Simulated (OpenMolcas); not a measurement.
## CH$_{2}$BrF: excited-state calculation (part 1 of 3)

- system: CH$_{2}$BrF, SMILES FCBr
- method: CASPT2/ANO-RCC-VDZ, DKH2 (OpenMolcas 26.06)

The geometry comes from this level: PBE0-D4/def2-TZVP.

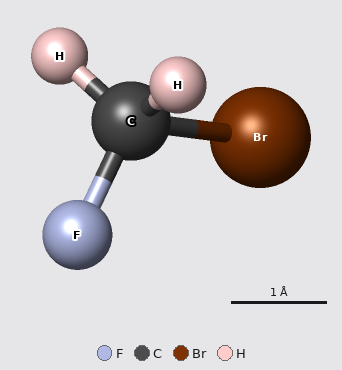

The structure as given in the input (ball-and-stick view, seen at a tilt).

**Input**
```
&gateway
  coord
  5
  angstrom
  F        0.686900       1.170700       0.163000
  C        0.150000      -0.066700       0.076600
  Br      -1.544900      -0.012500      -0.855200
  H        0.807700      -0.713600      -0.500400
  H       -0.049700      -0.451500       1.074600
  basis=ANO-RCC-VDZ
  group=NoSym

&seward

&rasscf
  fileorb=$CurrDir/step2.RasOrb
  spin=1
  nactel=4 0 0
  inactive=24
  ras2=4
  ciroot=3 3 1
  orblisting=Nothing
  orbappear=Compact

&caspt2
  multistate=all
  sig2=0.2

&rassi
  nrofjobiphs=1 all
  iphnames
  JOBMIX
  ejob
```

Hardware: 1 thread of Arm Neoverse V1, 24 GiB of memory available, shared host.

Run as:
```bash
export MOLCAS_MEM=1860
pymolcas step4.inp > step4.log
```

**Output**
```
--- Start Module: gateway ---

                                              &GATEWAY

                       available to each process: 1.9 GB of memory, 1 thread

++    Symmetry information:
      ---------------------

                    Character Table for C1

                             E
                    a        1  x, y, xy, Rz, z, xz, Ry, yz, Rx, I
--

++    Basis set information:
      ----------------------

      Basis set label: F.ANO-RCC...3S2P.

      Electronic valence basis set:
      ------------------
      Associated Effective Charge   9.000000 au
      Associated Actual Charge      9.000000 au
      Nuclear Model: Point charge

      Shell  nPrim  nBasis  Cartesian Spherical Contaminant
         s      14       3        X
         p       9       2        X

      Basis set label: C.ANO-RCC...3S2P.

      Electronic valence basis set:
      ------------------
      Associated Effective Charge   6.000000 au
      Associated Actual Charge      6.000000 au
      Nuclear Model: Point charge

      Shell  nPrim  nBasis  Cartesian Spherical Contaminant
         s      14       3        X
         p       9       2        X

      Basis set label: BR.ANO-RCC...5S4P1D.

      Electronic valence basis set:
      ------------------
      Associated Effective Charge  35.000000 au
      Associated Actual Charge     35.000000 au
      Nuclear Model: Point charge

      Shell  nPrim  nBasis  Cartesian Spherical Contaminant
         s      20       5        X
         p      17       4        X
         d      11       1                 X

      Basis set label: H.ANO-RCC...2S.

      Electronic valence basis set:
      ------------------
      Associated Effective Charge   1.000000 au
      Associated Actual Charge      1.000000 au
      Nuclear Model: Point charge

      Shell  nPrim  nBasis  Cartesian Spherical Contaminant
         s       8       2        X
--

++    Molecular structure info:
      -------------------------

                    ************************************************
                    **** Cartesian Coordinates / bohr, angstrom ****
                    ************************************************

     Center  Label                x              y              z                     x              y              z
        1      F1               1.298053       2.212302       0.308025              0.686900       1.170700       0.163000
        2      C2               0.283459      -0.126045       0.144753              0.150000      -0.066700       0.076600
        3      BR3             -2.919438      -0.023622      -1.616094             -1.544900      -0.012500      -0.855200
        4      H4               1.526332      -1.348509      -0.945619              0.807700      -0.713600      -0.500400
        5      H5              -0.093919      -0.853211       2.030700             -0.049700      -0.451500       1.074600

                    ***************************************
                    *    InterNuclear Distances / bohr    *
                    ***************************************

               1 F1            2 C2            3 BR3           4 H4            5 H5
    1 F1       0.000000
    2 C2       2.554198        0.000000
    3 BR3      5.146729        3.656449        0.000000
    4 H4       3.781945        2.056225        4.687188        0.000000
    5 H5       3.781874        2.056205        4.687310        3.424764        0.000000

                    *******************************************
                    *    InterNuclear Distances / angstrom    *
                    *******************************************

               1 F1            2 C2            3 BR3           4 H4            5 H5
    1 F1       0.000000
    2 C2       1.351623        0.000000
    3 BR3      2.723532        1.934910        0.000000
    4 H4       2.001319        1.088107        2.480353        0.000000
    5 H5       2.001281        1.088097        2.480418        1.812307        0.000000

                    **************************************
                    *    Valence Bond Angles / degree    *
                    **************************************
                          Atom centers                 Phi
                      1 F1       2 C2       4 H4       109.76
                      1 F1       2 C2       5 H5       109.76
                      4 H4       2 C2       5 H5       112.77
--

            Nuclear Potential Energy            165.59995008 au

--- Stop Module: gateway /rc=_RC_ALL_IS_WELL_ ---

--- Start Module: seward ---

                                              &SEWARD

                       available to each process: 1.9 GB of memory, 1 thread

               SEWARD will generate:
                  Multipole Moment integrals up to order  2
                  Kinetic Energy integrals
                  Nuclear Attraction integrals (point charge)
                  One-Electron Hamiltonian integrals
                  Velocity integrals
                  Relativistic Douglas-Kroll-Hess integrals:
                    - Parametrization         : EXP
                    - DKH order of Hamiltonian: 2
                    - DKH order of Properties : 0
                         - multipole moment operators
                         - electric potential operators
                         - contact operators
                  Orbital angular momentum around ( -1.7948   0.3255  -1.0619 )
                  Velocity quadrupole around ( -1.7948   0.3255  -1.0619 )
                  Atomic mean-field integrals
                  Two-Electron Repulsion integrals

                   Integrals are discarded if absolute value <: 1.00E-14
                   Integral cutoff threshold is set to       <: 1.00E-16

            Nuclear Potential Energy            165.59995008 au

      Basis set specifications :
      Symmetry species         a
      Basis functions           44

--- Stop Module: seward /rc=_RC_ALL_IS_WELL_ ---
--- Module seward spent 2 seconds ---

--- Start Module: rasscf ---

                                              &RASSCF

                       available to each process: 1.9 GB of memory, 1 thread

      Header of the ONEINT file:
      --------------------------

      OrdInt status: non-squared

      Cartesian coordinates in angstrom:
      -----------------------------------------------------
      No.  Label        X            Y            Z
      -----------------------------------------------------
       1   F1         0.68690000   1.17070000   0.16300000
       2   C2         0.15000000  -0.06670000   0.07660000
       3   BR3       -1.54490000  -0.01250000  -0.85520000
       4   H4         0.80770000  -0.71360000  -0.50040000
       5   H5        -0.04970000  -0.45150000   1.07460000
      -----------------------------------------------------
      Nuclear repulsion energy =  165.59995008

++    Wave function specifications:
      -----------------------------

      Number of closed shell electrons          48
      Number of electrons in active shells       4
      Max number of holes in RAS1 space          0
      Max nr of electrons in RAS3 space          0
      Number of inactive orbitals               24
      Number of active orbitals                  4
      Number of secondary orbitals              16
      Spin quantum number                      0.0
      State symmetry                             1
--

++    Orbital specifications:
      -----------------------

      Symmetry species                           1
                                                 a
      Frozen orbitals                            0
      Inactive orbitals                         24
      Active orbitals                            4
      RAS1 orbitals                              0
      RAS2 orbitals                              4
      RAS3 orbitals                              0
      Secondary orbitals                        16
      Deleted orbitals                           0
      Number of basis functions                 44
--

++    CI expansion specifications:
      ----------------------------

      Number of CSFs                            20
      Number of spin combinations               21
      Number of determinants                    36
      Number of root(s) required                 3
      Root chosen for geometry opt.              3
      CI roots used                              1     2     3
      weights                                0.333 0.333 0.333
      highest root included in the CI            3
      max. size of the explicit Hamiltonian     20
--

++    Optimization specifications:
      ----------------------------

      RASSCF algorithm: Conventional
      Maximum number of macro iterations       200
      Maximum number of SX iterations          100
      Threshold for RASSCF energy            1.000E-08
      Threshold for max MO rotation          1.000E-01
      Threshold for max BLB element          1.000E-04
      Level shift parameter                  5.000E-01
      Make Quasi-Newton update
--

      The MO-coefficients are taken from the file:
      step2.RasOrb
      Title: RASSCF average (pseudo-natural) orbitals

      Total molecular charge    0.00

      ************************************************************************************************************************
      *                                            Wave function control section                                             *
      ************************************************************************************************************************

                                         RASSCF iterations: Energy and convergence statistics
                                         ----------------------------------------------------

          iter iter root      energy       change     param      element    value   shift minimum  type update hh:mm:ss
 Nr of preliminary CI iterations:   1
      Total energies have been shifted. Add                -2000.00 au
        1   1    3    0  -742.69197654    0.00E+00   3.26E-05   27  31 1  2.83E-06   0.29   0.00    SX    NO    0:00:00
        2   1    3    0  -742.69197654   -1.10E-10   1.59E-05   27  31 1  2.07E-06   0.29   0.00    SX    NO    0:00:00
        3   1    3    0  -742.69197654   -3.27E-11   7.77E-06   27  31 1  1.51E-06   0.29   0.00    SX    NO    0:00:00
        4   1    2    0  -742.69197654   -2.18E-11   5.22E-06   27  31 1  1.10E-06   0.29   0.00    SX    NO    0:00:00
      Convergence after  4 iterations
        5   1    2    0  -742.69197654   -1.36E-12   5.22E-06   27  31 1  8.04E-07   0.29   0.00    SX    NO    0:00:00

      ************************************************************************************************************************
                                                      Wave function printout:
                       occupation of active orbitals, and spin coupling of open shells (u,d: Spin up or down)
      ************************************************************************************************************************

      Note: transformation to natural orbitals
      has been made, which may change the order of the CSFs.

      printout of CI-coefficients larger than  0.05 for root  1
      energy=   -2742.844663
      conf/sym  1111     Coeff  Weight
             1  2200  -0.99694 0.99389
             3  2u0d   0.05745 0.00330

      printout of CI-coefficients larger than  0.05 for root  2
      energy=   -2742.620164
      conf/sym  1111     Coeff  Weight
             4  u2d0  -0.99887 0.99775

      printout of CI-coefficients larger than  0.05 for root  3
      energy=   -2742.611102
      conf/sym  1111     Coeff  Weight
             2  2ud0   0.99909 0.99818

      Natural orbitals and occupation numbers for root  1
      sym 1:   1.999165   1.994978   0.001448   0.004409

      Natural orbitals and occupation numbers for root  2
      sym 1:   0.999994   1.996911   1.000006   0.003089

      Natural orbitals and occupation numbers for root  3
      sym 1:   1.999766   0.991963   1.008130   0.000141

      ************************************************************************************************************************
      *                                                    Final results                                                     *
      ************************************************************************************************************************

++    Final optimization conditions:
      ------------------------------

      Average CI energy                           -2742.69197654
      RASSCF energy for state  3                  -2742.61110244
      Super-CI energy                                -0.00000000
      RASSCF energy change                           -0.00000000
      Max change in MO coefficients               5.401E-06
      Max non-diagonal density matrix element     5.221E-06
      Maximum BLB matrix element                  8.045E-07
      (orbital pair  27,  31 in symmetry   1)
      Norm of electronic gradient            1.067E-01
--

      Final state energy(ies):
      ------------------------

::    RASSCF root number  1 Total energy:  -2742.84466319
::    RASSCF root number  2 Total energy:  -2742.62016398
::    RASSCF root number  3 Total energy:  -2742.61110244
      Von Neumann Entropy (Root   1) =  0.03123

      Mulliken population analysis for root number:  1
      -----------------------------------------------

++    Molecular charges:
      ------------------

      Mulliken charges per centre
      ---------------------------

                F1      C2      BR3     H4      H5
      Total    9.3457  5.6988 35.1919  0.8817  0.8818

      N-E     -0.3457  0.3012 -0.1919  0.1183  0.1182

      Total electronic charge=   52.000000

      Total            charge=   -0.000000
--

      Expectation values of various properties for root number:  1
      -----------------------------------------------------------

++    Molecular properties:
      ---------------------

      Charge (e):
                      =   -0.0000
      Dipole Moment (debye):
      Origin of the operator (angstrom)=   -0.9497    0.1722   -0.5619
                   X=  1.8881E+00               Y= -2.3026E+00               Z=  1.4112E+00           Total=  3.2952E+00
      Quadrupole Moment (debye*angstrom):
      Origin of the operator (angstrom)=   -0.9497    0.1722   -0.5619
                  XX= -3.0883E+01              XY= -4.4345E+00              XZ=  2.4653E-01              YY= -3.2964E+01
                  YZ= -1.9178E+00              ZZ= -2.9527E+01
      In traceless form (debye*angstrom)
                  XX=  3.6241E-01              XY= -6.6518E+00              XZ=  3.6980E-01              YY= -2.7591E+00
                  YZ= -2.8767E+00              ZZ=  2.3967E+00
--

      LoProp population analysis for root number:  1
      -----------------------------------------------

++    LoProp analysis:
      ----------------
```

Cost: the OpenMolcas run behind this (5 atoms in its input) took 5.1 s on one thread of Arm Neoverse V1. The machine was shared with other jobs, which can slow a run.
